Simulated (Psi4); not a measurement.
# Polarizability calculation of GeH$_{4}$

GeH$_{4}$, SMILES [GeH4], computed with PBE/aug-cc-pVTZ, RKS (Psi4 1.11).

The geometry comes from this level: PBE0-D4/def2-TZVP.

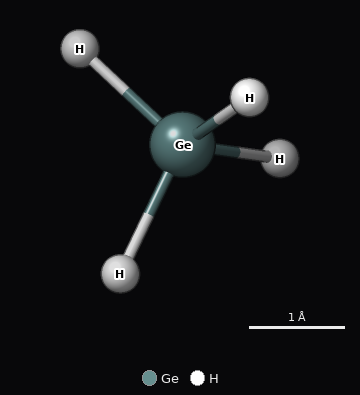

**Figure 1.** The structure (ball-and-stick view, seen at a tilt). Sticks mark near contacts.

Input (calc.py):
```python
import psi4

psi4.set_memory('1600 MB')
psi4.set_num_threads(1)
psi4.set_output_file('geh4.out', False)

molecule = psi4.geometry("""
0 1
Ge     0.00018897     0.00018897     0.00000000
H      2.16959456    -1.42919987     1.28614760
H     -2.34099272    -0.05669178     1.70869036
H     -0.62209784    -1.26441575    -2.53336684
H      0.79330703     2.75030740    -0.46128215
units bohr
symmetry c1
""")

psi4.set_options({
    'puream': True,
    'scf_type': 'df',
    'dft_radial_points': 99,
    'dft_spherical_points': 590,
    'df_basis_scf': 'def2-universal-jkfit',
})

energy_value, wavefunction = psi4.properties('pbe/aug-cc-pVTZ', properties=['dipole_polarizabilities'], molecule=molecule, return_wfn=True)
print(f'total energy {energy_value:.8f} hartree = {energy_value * 27.211386:.5f} eV')
```

Launched with:
```bash
python calc.py
```

Output:
```
Psi4 1.11 release

   => Loading Basis Set <=

    Name: AUG-CC-PVTZ
    Role: ORBITAL
    Keyword: BASIS

         ---------------------------------------------------------
                                   SCF
                              RKS Reference
                        1 Threads,   1525 MiB Core
         ---------------------------------------------------------

  ==> Geometry <==

    Molecular point group: c1
    Full point group: C1

    Geometry (in Bohr), charge = 0, multiplicity = 1:

       Center              X                  Y                   Z               Mass
    ------------   -----------------  -----------------  -----------------  -----------------
         GE           0.000012215692     0.000009772554    -0.000002443138    73.921177761000
         H            2.169417805692    -1.429379067446     1.286145156862     1.007825032230
         H           -2.341169474308    -0.056870977446     1.708687916862     1.007825032230
         H           -0.622274594308    -1.264594947446    -2.533369283138     1.007825032230
         H            0.793130275692     2.750128202554    -0.461284593138     1.007825032230

  Running in c1 symmetry.

  Rotational constants: A =      2.66565  B =      2.66516  C =      2.66501 [cm^-1]
  Rotational constants: A =  79914.03959  B =  79899.33947  C =  79894.92885 [MHz]
  Nuclear repulsion =   45.420424253290960

  Charge       = 0
  Multiplicity = 1
  Electrons    = 36
  Nalpha       = 18
  Nbeta        = 18

  ==> Algorithm <==

  SCF Algorithm Type is DF.
  DIIS enabled.
  MOM disabled.
  Fractional occupation disabled.
  Guess Type is SAD.
  Energy threshold   = 1.00e-06
  Density threshold  = 1.00e-06
  Integral threshold = 1.00e-12

  ==> Primary Basis <==

  Basis Set: AUG-CC-PVTZ
    Blend: AUG-CC-PVTZ
    Number of shells: 55
    Number of basis functions: 151
    Number of Cartesian functions: 169
    Spherical Harmonics?: true
    Max angular momentum: 3

  ==> DFT Potential <==

   => LibXC <=

    Version 7.1.2

   => Composite Functional: PBE <=

    PBE GGA Exchange-Correlation Functional

    Deriv               =              1
    GGA                 =           TRUE
    Meta                =          FALSE

    Exchange Hybrid     =          FALSE
    MP2 Hybrid          =          FALSE

   => Exchange Functionals <=

    1.0000     XC_GGA_X_PBE

   => Correlation Functionals <=

    1.0000     XC_GGA_C_PBE

   => LibXC Density Thresholds  <==

    XC_GGA_C_PBE:  1.00E-12
    XC_GGA_X_PBE:  1.00E-15

   => Molecular Quadrature <=

    Radial Scheme          =       TREUTLER
    Pruning Scheme         =           NONE
    Nuclear Scheme         =       TREUTLER

    Blocking Scheme        =         OCTREE
    BS radius alpha        =              1
    Pruning alpha          =              1
    Radial Points          =             99
    Spherical Points       =            590
    Total Points           =         283059
    Total Blocks           =           2105
    Max Points             =            256
    Max Functions          =            151
    Weights Tolerance      =       1.00E-15

   => Loading Basis Set <=

    Name: DEF2-UNIVERSAL-JKFIT
    Role: JKFIT
    Keyword: DF_BASIS_SCF

  ==> Integral Setup <==

  DFHelper Memory: AOs need 0.064 GiB; user supplied 0.064 GiB.
  SCF_SUBTYPE=INCORE selected. In-core MEM_DF algorithm will be used.
  Using in-core AOs.

  ==> MemDFJK: Density-Fitted J/K Matrices <==

    J tasked:                   Yes
    K tasked:                    No
    wK tasked:                   No
    Memory [MiB]:                65
    Algorithm:                 Core
    Schwarz Cutoff:           1E-12
    Mask sparsity (%):       0.0000
    Fitting Condition:        1E-10

   => Auxiliary Basis Set <=

  Basis Set: DEF2-UNIVERSAL-JKFIT
    Blend: DEF2-UNIVERSAL-JKFIT
    Number of shells: 84
    Number of basis functions: 338
    Number of Cartesian functions: 451
    Spherical Harmonics?: true
    Max angular momentum: 5

  Cached 50.0% of DFT collocation blocks in 0.585 [GiB].

  Minimum eigenvalue in the overlap matrix is 5.7585190162E-05.
  Reciprocal condition number of the overlap matrix is 6.3997460195E-06.
    Using symmetric orthogonalization.

  ==> Pre-Iterations <==

  SCF Guess: Superposition of Atomic Densities via on-the-fly atomic UHF (no occupation information).

   -------------------------
    Irrep   Nso     Nmo
   -------------------------
     A        151     151
   -------------------------
    Total     151     151
   -------------------------

  ==> Iterations <==

                           Total Energy        Delta E     RMS |[F,P]|

   @DF-RKS iter SAD: -2076.02650327035280   -2.07603e+03   0.00000e+00
   @DF-RKS iter   1: -2077.48177307482001   -1.45527e+00   1.65996e-02 DIIS/ADIIS
   @DF-RKS iter   2: -2014.07893845132980    6.34028e+01   7.56891e-02 DIIS/ADIIS
   @DF-RKS iter   3: -2078.11473622638778   -6.40358e+01   1.55735e-02 DIIS/ADIIS
   @DF-RKS iter   4: -2079.09010623057338   -9.75370e-01   5.67208e-04 DIIS/ADIIS
   @DF-RKS iter   5: -2079.09394309207437   -3.83686e-03   3.50067e-04 DIIS/ADIIS
   @DF-RKS iter   6: -2079.09616197680634   -2.21888e-03   1.03752e-05 DIIS
   @DF-RKS iter   7: -2079.09616394585282   -1.96905e-06   2.33223e-06 DIIS
   @DF-RKS iter   8: -2079.09616400733557   -6.14828e-08   1.05257e-06 DIIS
   @DF-RKS iter   9: -2079.09616403008340   -2.27478e-08   3.69210e-08 DIIS
  Energy and wave function converged.

  ==> Post-Iterations <==

   Electrons on quadrature grid:
      Ntotal   =   36.0000000537 ; deviation = 5.372e-08

    Orbital Energies [Eh]
    ---------------------

    Doubly Occupied:

       1A   -397.066082     2A    -49.174697     3A    -43.787344
       4A    -43.787344     5A    -43.787344     6A     -5.969886
       7A     -4.184075     8A     -4.184075     9A     -4.184074
      10A     -1.091880    11A     -1.091879    12A     -1.091878
      13A     -1.089405    14A     -1.089405    15A     -0.511347
      16A     -0.306968    17A     -0.306943    18A     -0.306932

    Virtual:

      19A     -0.025599    20A      0.003857    21A      0.003861
      22A      0.003876    23A      0.024129    24A      0.024133
      25A      0.024134    26A      0.055385    27A      0.058491
      28A      0.058493    29A      0.072084    30A      0.072086
      31A      0.072092    32A      0.106561    33A      0.159072
      34A      0.159082    35A      0.159086    36A      0.185154
      37A      0.185159    38A      0.185170    39A      0.213386
      40A      0.213399    41A      0.213416    42A      0.216118
      43A      0.216124    44A      0.250413    45A      0.316272
      46A      0.316298    47A      0.316329    48A      0.338744
      49A      0.338760    50A      0.338773    51A      0.347757
      52A      0.459696    53A      0.459708    54A      0.459713
      55A      0.468449    56A      0.468459    57A      0.499796
      58A      0.499798    59A      0.499801    60A      0.507231
      61A      0.507233    62A      0.507236    63A      0.586796
      64A      0.675184    65A      0.754709    66A      0.754722
      67A      0.768935    68A      0.768986    69A      0.769001
      70A      0.771396    71A      0.771406    72A      0.771436
      73A      0.876019    74A      0.876035    75A      0.876045
      76A      0.938491    77A      0.938495    78A      1.005057
      79A      1.005734    80A      1.005743    81A      1.005750
      82A      1.065918    83A      1.065943    84A      1.065980
      85A      1.087012    86A      1.087068    87A      1.087089
      88A      1.097382    89A      1.097418    90A      1.097469
      91A      1.177540    92A      1.177550    93A      1.177558
      94A      1.230970    95A      1.230987    96A      1.232186
      97A      1.232249    98A      1.232351    99A      1.499844
     100A      1.556693   101A      1.622545   102A      1.622577
     103A      1.622608   104A      1.657280   105A      1.657312
     106A      1.671107   107A      1.671222   108A      1.671339
     109A      1.974726   110A      1.974803   111A      1.974829
     112A      2.034687   113A      2.034819   114A      2.034863
     115A      2.760500   116A      3.086030   117A      3.086034
     118A      3.086055   119A      3.571571   120A      3.571576
     121A      3.618570   122A      3.618595   123A      3.618608
     124A      3.675255   125A      3.675278   126A      3.675342
     127A      3.743544   128A      3.743559   129A      3.743609
     130A      3.834121   131A      3.836446   132A      3.836479
     133A      3.873542   134A      3.873725   135A      3.873883
     136A      3.967415   137A      4.000631   138A      4.000667
     139A      4.000697   140A      4.111974   141A      4.111988
     142A      4.111998   143A      4.279695   144A      4.279750
     145A      4.385713   146A      4.385760   147A      4.385798
     148A      4.753079   149A      4.753085   150A      4.753141
     151A      6.035926

    Final Occupation by Irrep:
              A
    DOCC [    18 ]
    NA   [    18 ]
    NB   [    18 ]

  @DF-RKS Final Energy: -2079.09616403008340

   => Energetics <=

    Nuclear Repulsion Energy =             45.4204242532909603
    One-Electron Energy =               -2986.9837868779977725
    Two-Electron Energy =                 942.5888606720885718
    DFT Exchange-Correlation Energy =     -80.1216620774652029
    Empirical Dispersion Energy =           0.0000000000000000
    VV10 Nonlocal Energy =                  0.0000000000000000
    Total Energy =                      -2079.0961640300834006

Computation Completed

Properties will be evaluated at   0.000000,   0.000000,   0.000000 [a0]

Properties computed using the PBE density matrix

 Multipole Moments:

 ------------------------------------------------------------------------------------
     Multipole            Electronic (a.u.)      Nuclear  (a.u.)        Total (a.u.)
 ------------------------------------------------------------------------------------

 L = 1.  Multiply by 2.5417464519 to convert [e a0] to [Debye]
 Dipole X            :          0.0006681           -0.0005051            0.0001630
 Dipole Y            :          0.0005132           -0.0004041            0.0001091
 Dipole Z            :         -0.0001185            0.0001010           -0.0000175
 Magnitude           :                                                    0.0001969

 ------------------------------------------------------------------------------------

         ---------------------------------------------------------
                       CPSCF Linear Response Solver
         ---------------------------------------------------------

   ==> Requested Responses <==

    Dipole polarizabilities

   ==> Coupled-Perturbed RKS Solver <==

    Maxiter             =         100
    Convergence         =   1.000E-06
    Number of equations =           3
   -----------------------------------------------------
     Iter   Residual RMS      Max RMS  Remain  Time [s]
   -----------------------------------------------------
    Guess      2.830e+00    2.830e+00       3         4
        1      7.101e-01    7.102e-01       3         8
        2      1.125e-01    1.125e-01       3        12
        3      7.432e-03    7.435e-03       3        16
        4      1.634e-03    1.638e-03       3        20
        5      1.075e-04    1.580e-04       3        24
        6      3.095e-05    4.015e-05       3        28
        7      2.443e-06    2.446e-06       3        32
        8      5.600e-07    5.912e-07       0        36
   -----------------------------------------------------

    Solver has converged.

   ==> Response Properties <==

    => Dipole polarizabilities <=

              X          Y          Z
    ----- ---------- ---------- ----------
      X     36.84484    0.00058   -0.00005
      Y      0.00058   36.84820    0.00001
      Z     -0.00005    0.00001   36.84583

	total time  =         49 seconds =       0.82 minutes
```

Standard output:
```
total energy -2079.09616403 hartree = -56575.08825 eV
```

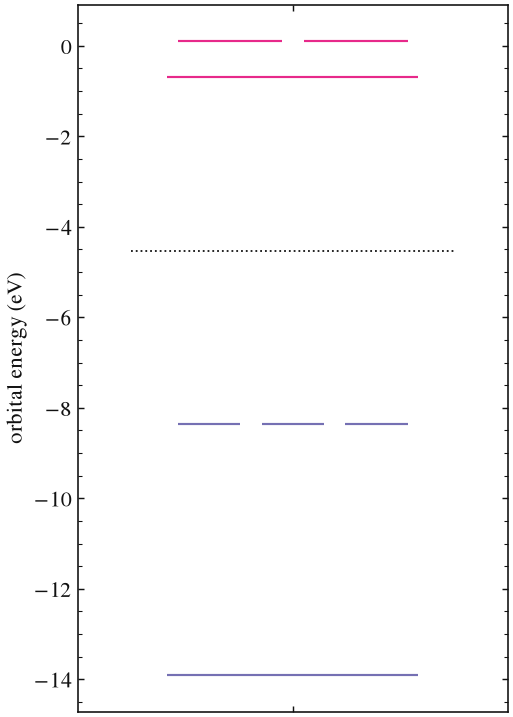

**Figure 2.** Orbital energies near the frontier; the dotted line parts filled from empty levels, and levels within 0.02 eV of each other stand side by side. Highest filled −8.35 eV, lowest empty −0.70 eV, 7.65 eV apart.

Summary:

```tsv
quantity	value
outcome	converged
total energy	−2079.096164 hartree
basis functions	151
HOMO	−8.35 eV
LUMO	−0.70 eV
dipole moment	0.00 D
hardware	1 thread of AMD EPYC (Zen 5), 16 GiB of memory available, shared host
wall time	50 s
peak memory	1.3 GiB
```
